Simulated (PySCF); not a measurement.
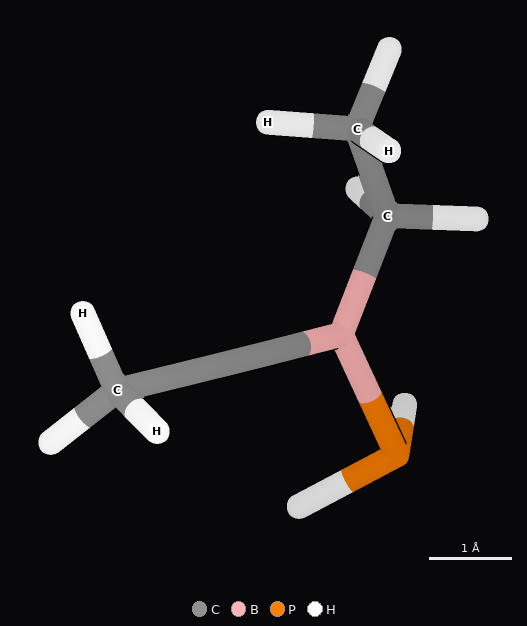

*The structure as given in the input (stick view, seen at a tilt).*

Bond lengths as drawn: B–C 1.50 to 1.59 Å, B–P 1.90 Å, C–C 1.21 to 1.53 Å, C–H 1.09 to 1.10 Å and H–P 1.38 Å.

Run report: C₅H₁₀BP, NMR shielding calculation

- system: C₅H₁₀BP, SMILES CC#CB(P)CC
- method: GIAO PBE0/aug-cc-pVDZ NMR shielding, non-relativistic, gas phase (PySCF 2.14.0)

The geometry comes from this level: GFN2-xTB. It belongs to a series of runs on one base structure; here: PBE0/aug-cc-pVDZ; aux def2-qzvpp-jkfit. Figures and captions count atoms from 1; the log counts them from 0 in places.

**Output**
```
final grid: 132896 points
cycle   1  E = -562.2600361489  dE =  6.712e-01  |g| = 4.511e-01  |ddm| = 1.783e+01
cycle   2  E = -562.2143631729  dE =  4.567e-02  |g| = 6.097e-01  |ddm| = 4.146e+00
cycle   3  E = -562.3101373704  dE = -9.577e-02  |g| = 1.929e-01  |ddm| = 1.900e+00
cycle   4  E = -562.3198848285  dE = -9.747e-03  |g| = 3.441e-02  |ddm| = 5.046e-01
cycle   5  E = -562.3201819236  dE = -2.971e-04  |g| = 1.060e-02  |ddm| = 1.294e-01
cycle   6  E = -562.3202147340  dE = -3.281e-05  |g| = 1.882e-03  |ddm| = 3.856e-02
cycle   7  E = -562.3202157149  dE = -9.809e-07  |g| = 4.745e-04  |ddm| = 8.806e-03
cycle   8  E = -562.3202157890  dE = -7.410e-08  |g| = 1.385e-04  |ddm| = 1.755e-03
cycle   9  E = -562.3202157949  dE = -5.864e-09  |g| = 4.026e-05  |ddm| = 5.486e-04
cycle  10  E = -562.3202157954  dE = -5.405e-10  |g| = 8.940e-06  |ddm| = 1.456e-04
converged SCF energy = -562.3202157954

GIAO shielding tensors (ppm)
atom      isotropic    diamagn.    paramagn.     s11        s22        s33       span
  0 C      189.031     241.018     -51.987    182.115    183.114    201.862     19.747
  1 C       56.836     305.482    -248.645     10.306     30.626    129.578    119.272
  2 C      110.259     210.245     -99.986     23.873     29.538    277.364    253.491
  3 B       34.386     199.157    -164.771    -49.268     22.778    129.649    178.917
  4 P      567.445     968.856    -401.411    487.054    549.233    666.049    178.994
  5 C      171.048     191.302     -20.254    142.419    180.780    189.944     47.526
  6 C      184.237     207.327     -23.090    174.922    183.459    194.331     19.409
  7 H       29.279      30.875      -1.596     24.285     28.112     35.440     11.154
  8 H       29.281      27.714       1.567     25.051     27.577     35.216     10.165
  9 H       29.289      28.107       1.183     24.678     27.740     35.450     10.772
 10 H       29.364      28.100       1.264     24.597     28.014     35.481     10.884
 11 H       29.374      26.872       2.502     24.586     28.440     35.095     10.509
 12 H       30.256      25.886       4.370     25.127     30.572     35.069      9.943
 13 H       29.816      26.915       2.901     24.960     30.603     33.885      8.925
 14 H       30.754      29.504       1.250     27.321     29.146     35.794      8.473
 15 H       30.761      30.761      -0.000     25.782     28.826     37.675     11.893
 16 H       30.390      28.656       1.735     26.511     29.641     35.018      8.506
```

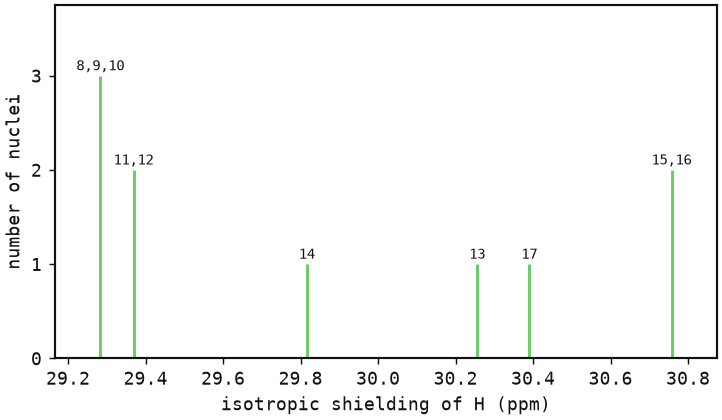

*Isotropic shieldings of the hydrogen nuclei in this fixed geometry, labelled by atom number; shielding grows to the right, so chemical shift grows to the left.*

The least shielded is H8 (29.3 ppm), the most shielded H16 (30.8 ppm).

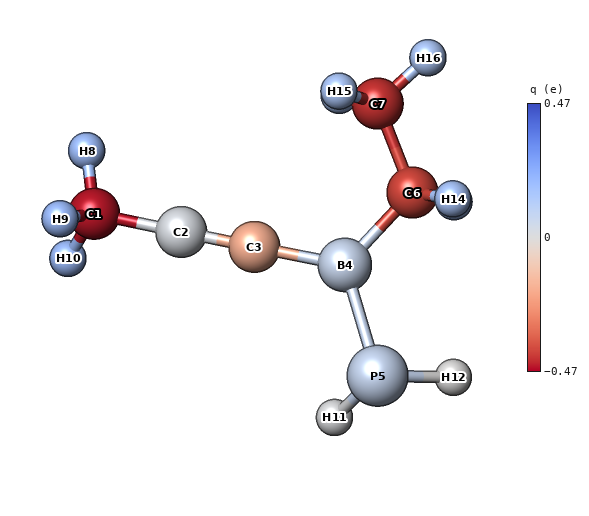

*IAO charges, as the colour of each atom (ball-and-stick view, seen on its broad side; atoms are numbered from 1 in the order of the input).*

By element: C −0.45 to +0.02, B +0.07, P +0.07 and H 0.00 to +0.19 e.

The run was set up as follows.

**Input file**
```
{"job": {"kind": "nmr", "xc": "PBE0", "basis": "aug-cc-pVDZ", "pop": true, "scf": {"aux": "def2-qzvpp-jkfit"}}, "charge": 0, "multiplicity": 1}
C      3.281740    -0.007519     0.339092
C      1.864819     0.265795     0.317183
C      0.676029     0.490264     0.303951
B     -0.794379     0.760864     0.284513
P     -1.399572     2.559619     0.367138
C     -1.850373    -0.421484     0.301575
C     -1.274979    -1.817568     0.543248
H      3.471419    -1.059194     0.122326
H      3.680413     0.227155     1.326439
H      3.794026     0.609436    -0.399667
H     -0.576475     3.097555    -0.606676
H     -2.498953     2.445064    -0.466863
H     -2.380865    -0.425145    -0.657645
H     -2.621487    -0.215811     1.052078
H     -0.789819    -1.865732     1.515448
H     -2.056908    -2.574510     0.511346
H     -0.531637    -2.056761    -0.213934
```

The first line tells a small driver script what to run in PySCF; the rest is the geometry in Å.

Launched with:
```bash
OMP_NUM_THREADS=1 python <driver script> task.json out
```

**Key numbers**

```tsv
quantity	value
outcome	converged
total energy	−562.320216 hartree
HOMO	−6.88 eV
LUMO	−1.59 eV
dipole moment	2.09 D
isotropic shielding, C	56.8 to 189.0 ppm
isotropic shielding, B	34.4 ppm
isotropic shielding, P	567.4 ppm
isotropic shielding, H	29.3 to 30.8 ppm
hardware	1 CPU thread, shared host
wall time	52 s
peak memory	0.91 GiB
```

Settings noted for this run: PBE0/aug-cc-pVDZ; aux def2-qzvpp-jkfit.

Hardware: one thread of AMD EPYC 9R14. The machine was shared with other jobs.
